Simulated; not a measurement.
# Cl2FHOTi: molecular dynamics

Purpose: to follow the molecule's vibrations and see whether its bonds hold. The start is relaxed first. Runs: 40 steps of 4 fs at constant energy, with velocities drawn for 500 K; 250 steps of 1 fs at constant energy (fourth-order Milne integrator), with velocities drawn for 700 K.

Program: an electronic-structure code. Level of theory: RHF/def2-SVP. These are calculated values, not measurements.

## (1) Starting point

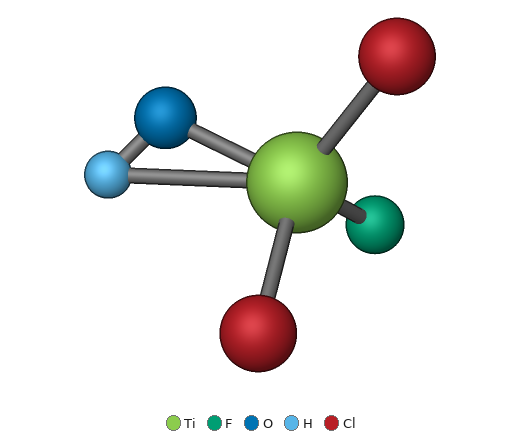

Start, viewed from a free direction; titanium green, fluorine teal, oxygen blue, hydrogen blue, chlorine red.

Structure file:

```xyz
6

Ti    0.0000    0.0000    0.0000
F     0.0000    0.0000    1.8300
O     1.8106    0.0000   -0.6394
H     2.1269   -0.9521   -0.7560
Cl   -1.1163    1.9339   -0.7892
Cl   -1.1163   -1.9339   -0.7892
```

## (2) Relaxing the start

Contents of input.yaml:

```yaml
crystal:
  periodic: [false, false, false]
  atoms:
    - { symbol: Ti, position_ang: [0.0, 0.0, 0.0] }
    - { symbol: F, position_ang: [0.0, 0.0, 1.83] }
    - { symbol: O, position_ang: [1.8106, 0.0, -0.6394] }
    - { symbol: H, position_ang: [2.1269, -0.9521, -0.756] }
    - { symbol: Cl, position_ang: [-1.1163, 1.9339, -0.7892] }
    - { symbol: Cl, position_ang: [-1.1163, -1.9339, -0.7892] }
basis:
  gaussian: { orbitals: def2-SVP }
hamiltonian:
  xc: hf
relax:
  f_tol: 0.02
  max_steps: 40
output:
  orbitals: {}
```

Run with:

```sh
$ dft run input.yaml --threads 2 --pin off --max-ram 3072MiB --backend cpu --events-out ev --progress --plain --runs-dir out
```

The log of the run (excerpt; [...] marks lines left out):

```text
Warning: RAYON_NUM_THREADS=2 ignored (pool sized by the plan → 2); use --threads N
[...]
Functional definition: HF
[...]
1073 factors; integrals over basis functions are off by at most 2.4e-4 eV
[...]
mean field -52842.62780978 eV, -1941.9307539900 hartree, gradient 8.3e-5 eV, S^2 0.000000; 0 other end points of the search recorded, 0 dependent functions left out
[...]
reference -52842.62780978 eV, -1941.9307539900 hartree; 37, 37 occupied and 63, 63 virtual orbitals, 1073 factors
relax step   1: F+E_penalty+E_count = -52842.62780978 eV  Δ(F+E_penalty+E_count) = +0.000e0 eV  max|allowed force component| = 3.599e0 eV/Å  Δτ_max = 0.0000 Å  (47 SCF iters, accepted)
[...]
relax step   3: F+E_penalty+E_count = -52843.95015902 eV  Δ(F+E_penalty+E_count) = -8.591e-2 eV  max|allowed force component| = 3.764e-1 eV/Å  Δτ_max = 0.0464 Å  (42 SCF iters, accepted)
[...]
relax step   5: F+E_penalty+E_count = -52844.01029587 eV  Δ(F+E_penalty+E_count) = -3.127e-2 eV  max|allowed force component| = 5.041e-1 eV/Å  Δτ_max = 0.1065 Å  (41 SCF iters, accepted)
[...]
relax step   7: F+E_penalty+E_count = -52844.03851413 eV  Δ(F+E_penalty+E_count) = -2.822e-2 eV  max|allowed force component| = 2.067e-1 eV/Å  Δτ_max = 0.0943 Å  (41 SCF iters, accepted)
[...]
relax step   9: F+E_penalty+E_count = -52844.06654241 eV  Δ(F+E_penalty+E_count) = -1.220e-2 eV  max|allowed force component| = 1.180e-1 eV/Å  Δτ_max = 0.1500 Å  (41 SCF iters, accepted)
[...]
relax step  10: F+E_penalty+E_count = -52844.06866687 eV  Δ(F+E_penalty+E_count) = -2.124e-3 eV  max|allowed force component| = 1.550e-1 eV/Å  Δτ_max = 0.0808 Å  (41 SCF iters, accepted)
[...]
relax step  11: F+E_penalty+E_count = -52844.06919367 eV  Δ(F+E_penalty+E_count) = -5.268e-4 eV  max|allowed force component| = 1.514e-2 eV/Å  Δτ_max = 0.0278 Å  (42 SCF iters, accepted)
1073 factors; integrals over basis functions are off by at most 2.8e-4 eV
mean field -52844.06919367 eV, -1941.9837238707 hartree, gradient 1.4e-5 eV, S^2 0.000000; 1 other end points of the search recorded, 0 dependent functions left out
[...]
reference -52844.06919367 eV, -1941.9837238707 hartree; 37, 37 occupied and 63, 63 virtual orbitals, 1073 factors
Total energy: -52844.06919367 eV, -1941.9837238707 hartree
Atom 0 at    -0.049767    -0.105792     0.002350 Å, force    -0.006584     0.000147    -0.000437 eV/Å
Atom 1 at    -0.073668    -0.026652     1.720616 Å, force     0.003181     0.000171     0.007850 eV/Å
Atom 2 at     1.559462    -0.325891    -0.530753 Å, force     0.015143    -0.003631    -0.003110 eV/Å
Atom 3 at     2.423016    -0.465440    -0.889779 Å, force    -0.007409     0.003288     0.002244 eV/Å
Atom 4 at    -0.860983     1.776065    -0.803334 Å, force    -0.000827     0.004002    -0.003626 eV/Å
Atom 5 at    -1.293160    -1.804390    -0.642900 Å, force    -0.003505    -0.003977    -0.002922 eV/Å
Dipole moment:     0.650525    -0.096672    -0.222630 e Å
```

Run time: 21 s. Hardware: 2 threads of Arm Neoverse V1, shared host; peak memory 0.22 GiB.

The steps of the relaxation:

```csv
step,energy from step 1 (eV),largest force component (eV/Å)
1,0.0000,3.5993
2,-1.2364,1.4435
3,-1.3223,0.3764
4,-1.3512,0.3020
5,-1.3825,0.5041
6x,-1.3729,1.8421
7,-1.4107,0.2067
8,-1.4265,0.1489
9,-1.4387,0.1180
10,-1.4409,0.1550
11,-1.4414,0.0151
```

Step 1 is the start. 1 step was tried and not accepted (6; marked x where the table lists them).

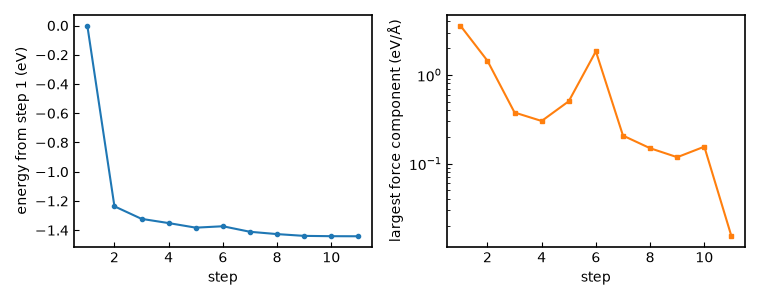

How energy and force went from step to step.

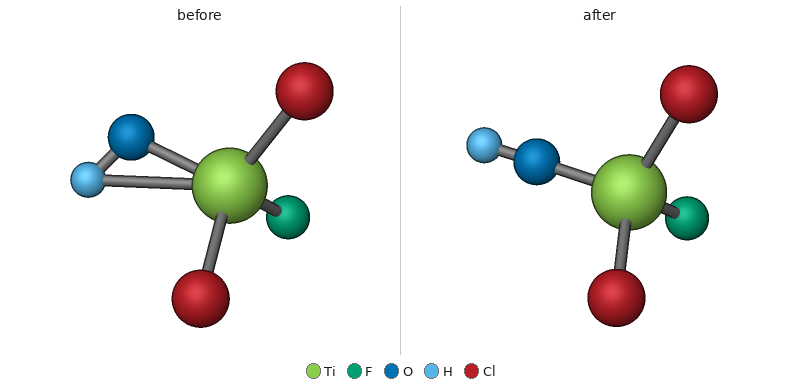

The structure before (left) and after (right), drawn at the same scale.

After: Bond lengths: Ti1–F2 1.720 Å, Ti1–O3 1.709 Å, O3–H4 0.946 Å, Ti1–Cl5 2.202 Å, Ti1–Cl6 2.202 Å. Angles: F2–Ti1–O3 109.3°, F2–Ti1–Cl5 108.7°, F2–Ti1–Cl6 108.7°, O3–Ti1–Cl5 110.0°, O3–Ti1–Cl6 109.9°, Cl5–Ti1–Cl6 110.1°, Ti1–O3–H4 175.7°.

## (3) Run 1

40 steps of 4 fs at constant energy, with velocities drawn for 500 K, from the relaxed start.

Contents of input.yaml:

```yaml
crystal:
  periodic: [false, false, false]
  atoms:
    - { symbol: Ti, position_ang: [-0.049767, -0.105792, 0.00235] }
    - { symbol: F, position_ang: [-0.073668, -0.026652, 1.720616] }
    - { symbol: O, position_ang: [1.559462, -0.325891, -0.530753] }
    - { symbol: H, position_ang: [2.423016, -0.46544, -0.889779] }
    - { symbol: Cl, position_ang: [-0.860983, 1.776065, -0.803334] }
    - { symbol: Cl, position_ang: [-1.29316, -1.80439, -0.6429] }
basis:
  gaussian: { orbitals: def2-SVP }
hamiltonian:
  xc: hf
md:
  timestep: 4.0
  n_steps: 40
  ensemble: nve
  temperature: 500.0
  initial_velocities: maxwell_boltzmann
  seed: 617784
```

Run with:

```sh
$ dft run input.yaml --threads 2 --pin off --max-ram 3072MiB --backend cpu --events-out ev --progress --plain --runs-dir out
```

The log of the run (excerpt; [...] marks lines left out):

```text
Warning: RAYON_NUM_THREADS=2 ignored (pool sized by the plan → 2); use --threads N
[...]
[... 1 set-up line as earlier in the session ...]
[...]
1073 factors; integrals over basis functions are off by at most 4.9e-4 eV
[...]
mean field -52844.06918714 eV, -1941.9837236308 hartree, gradient 6.0e-5 eV, S^2 0.000000; 0 other end points of the search recorded, 0 dependent functions left out
[...]
reference -52844.06918714 eV, -1941.9837236308 hartree; 37, 37 occupied and 63, 63 virtual orbitals, 1073 factors
md step     0: t =     0.00 fs  T =   500.0 K  F+E_penalty+E_count = -52844.06918714 eV  E_kin = 0.258520 eV  conserved = -52843.81066714 eV  (41 SCF iters)
[...]
md step    10: t =    40.00 fs  T = 76044957.4 K  F+E_penalty+E_count = -52827.72952072 eV  E_kin = 39318.284469 eV  conserved = -13509.44505215 eV  (344 SCF iters)
[...]
md step    39: t =   156.00 fs  T = 76044682.3 K  F+E_penalty+E_count = -52827.58660503 eV  E_kin = 39318.142203 eV  conserved = -13509.44440228 eV  (260 SCF iters)
[...]
md step    40: t =   160.00 fs  T = 76044872.4 K  F+E_penalty+E_count = -52827.68731173 eV  E_kin = 39318.240505 eV  conserved = -13509.44680665 eV  (532 SCF iters)
Total energy: -52827.68731173 eV, -1941.3817008135 hartree
Atom 0 at    -0.848745     0.008086     0.269317 Å, force     0.882166    -0.260382     0.556914 eV/Å
Atom 1 at     0.565455    -0.102084     1.249430 Å, force    -0.075797    -0.006498     0.532298 eV/Å
Atom 2 at  -232.888156   -77.515400   -15.981708 Å, force     0.000000     0.000000     0.000000 eV/Å
Atom 3 at  3738.259116  1222.461028   245.951764 Å, force    -0.000000    -0.000000    -0.000000 eV/Å
Atom 4 at    -0.680730     1.804416    -0.882570 Å, force    -0.297048     1.115792    -0.665831 eV/Å
Atom 5 at    -1.154456    -1.882750    -0.717220 Å, force    -0.509320    -0.848911    -0.423381 eV/Å
Dipole moment:  -222.299572   -72.411519   -14.269071 e Å
```

Wall time 5.7 min (2 threads of Arm Neoverse V1, shared host); peak memory 0.27 GiB.

## (4) What the atoms did

The trajectory, every 3 steps (energies from step 0):

```csv
time (fs),T (K),potential energy change (meV/atom),total energy change (meV/atom)
0.0,500,0.0,0.00
12.0,18752114,14901.8,1630790.86
24.0,76044545,2759.2,6555728.04
36.0,76044850,2732.6,6555727.71
48.0,76045088,2712.2,6555727.77
60.0,76045306,2693.5,6555727.88
72.0,76045577,2669.8,6555727.50
84.0,76045474,2678.8,6555727.56
96.0,76045100,2711.3,6555727.90
108.0,76044921,2726.8,6555727.98
120.0,76045072,2713.4,6555727.63
132.0,76045018,2717.7,6555727.25
144.0,76044488,2764.4,6555728.24
156.0,76044682,2747.1,6555727.71
160.0,76044872,2730.3,6555727.31
```

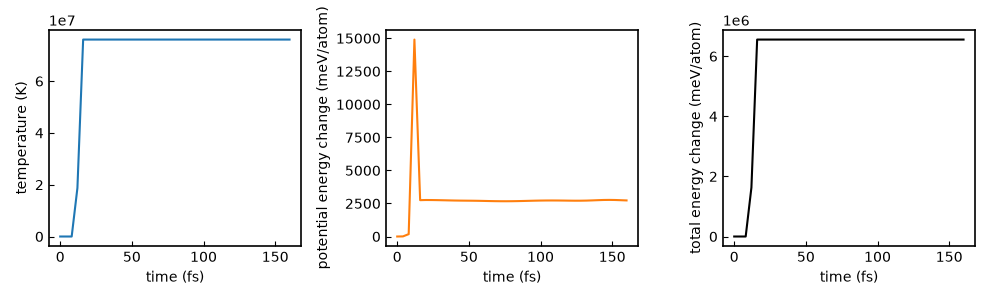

Time series of the run, each on its own scale.

Bonds that form or break, judged by distance (formed within 1.15 times the sum of covalent radii and held on average over 12 fs, broken when stretched by half; pairs already stretched at the start don't count as bonds):

```csv
time (fs),bond,event
16.0,Ti1–O3,breaks
16.0,O3–H4,breaks
```

Reading of run 1. The temperature runs away to 76045592 K: the integration has become unstable, and nothing after that is physical.

## (5) Run 2

250 steps of 1 fs at constant energy (fourth-order milne integrator), with velocities drawn for 700 K, from the relaxed start.

Changes to input.yaml since step 3:

```diff
@@ -14,7 +14,7 @@
 md:
-  timestep: 4.0
-  n_steps: 40
-  ensemble: nve
-  temperature: 500.0
+  timestep: 1.0
+  n_steps: 250
+  ensemble: nve_milne
+  temperature: 700.0
   initial_velocities: maxwell_boltzmann
-  seed: 617784
+  seed: 328247
```

Run with:

```sh
$ dft run input.yaml --threads 2 --pin off --max-ram 3072MiB --backend cpu --events-out ev --progress --plain --runs-dir out
```

The log of the run (excerpt; [...] marks lines left out):

```text
Warning: RAYON_NUM_THREADS=2 ignored (pool sized by the plan → 2); use --threads N
[...]
[... 1 set-up line as earlier in the session ...]
[...]
1073 factors; integrals over basis functions are off by at most 4.9e-4 eV
[...]
mean field -52844.06918714 eV, -1941.9837236308 hartree, gradient 6.0e-5 eV, S^2 0.000000; 0 other end points of the search recorded, 0 dependent functions left out
[...]
reference -52844.06918714 eV, -1941.9837236308 hartree; 37, 37 occupied and 63, 63 virtual orbitals, 1073 factors
md step     0: t =     0.00 fs  T =   700.0 K  F+E_penalty+E_count = -52844.06918714 eV  E_kin = 0.361928 eV  conserved = -52843.70725914 eV  (41 SCF iters)
[...]
md step    19: t =    19.00 fs  T =   463.4 K  F+E_penalty+E_count = -52843.94595156 eV  E_kin = 0.239578 eV  conserved = -52843.70637310 eV  (68 SCF iters)
[...]
md step    38: t =    38.00 fs  T =   247.1 K  F+E_penalty+E_count = -52843.83370204 eV  E_kin = 0.127778 eV  conserved = -52843.70592392 eV  (45 SCF iters)
[...]
md step    57: t =    57.00 fs  T =   464.2 K  F+E_penalty+E_count = -52843.94882838 eV  E_kin = 0.240021 eV  conserved = -52843.70880773 eV  (42 SCF iters)
[...]
md step    74: t =    74.00 fs  T =   305.0 K  F+E_penalty+E_count = -52843.86456869 eV  E_kin = 0.157701 eV  conserved = -52843.70686768 eV  (44 SCF iters)
md step    75: t =    75.00 fs  T =   349.6 K  F+E_penalty+E_count = -52843.88827458 eV  E_kin = 0.180732 eV  conserved = -52843.70754296 eV  (43 SCF iters)
```

(Part 1 of 2 ends here.)
